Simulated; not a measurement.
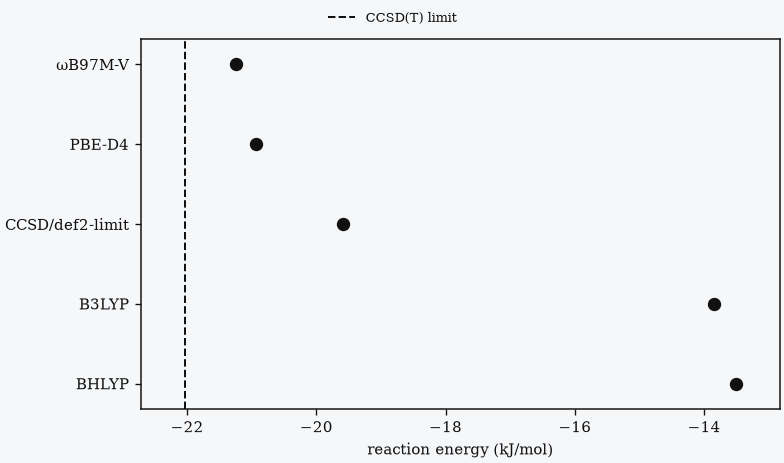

Electronic reaction energy of BSiNH₅F (BN[SiH2]F) + CH₉NSi₂ (CN[SiH2][SiH3]) → CH₁₀BNSi₂ (BN(C)[SiH2][SiH3]) + SiNH₄F (N[SiH2]F) (SMILES in brackets) at several levels (functionals in def2-TZVPP unless a basis is named), isolated molecules at PBE0-D4 triple-zeta geometries, minima by their frequencies, no zero-point or thermal terms. The line is frozen-core CCSD(T) at the basis limit (MP2 extrapolated from triple and quadruple zeta, plus CCSD(T) less MP2 in a smaller set). No dispersion term is added to B3LYP and BHLYP.

What do zero-point energy and temperature add?

Zero-point change −0.1 kJ/mol; at 298.15 K and 1 bar the CCSD(T) limit plus thermal terms gives an enthalpy of reaction of −23.0 and a free energy of −17.6 kJ/mol (harmonic PBE0-D4 modes, ideal gas).

What range do the values span, the line included?

From −22.0 kJ/mol (CCSD(T) limit) to −13.5 kJ/mol (BHLYP).

Caveats: one conformer of each flexible molecule.
